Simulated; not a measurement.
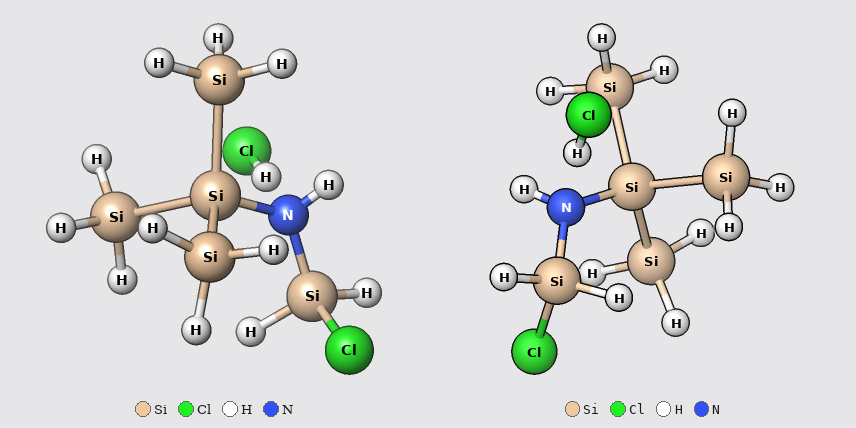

Figure made from data computed with an electronic-structure code.

Two views of one molecule.

What does the picture show?

It has 21 atoms: 2 chlorine, 13 hydrogen, 1 nitrogen and 5 silicon (Cl₂H₁₃NSi₅). Judged by distances it falls into 2 fragments: ClH12NSi5, HCl. This geometry has C1 symmetry. Coordination, clear cases only: 5 Si tetrahedral.

Cost: the PBE0-D4/def2-TZVP run behind this (21 atoms in its input) took 2.2 min on one NVIDIA H100 GPU, with 5 threads of AMD EPYC 7R13. The host and GPU were shared, so the time is rough. The program was a development build.
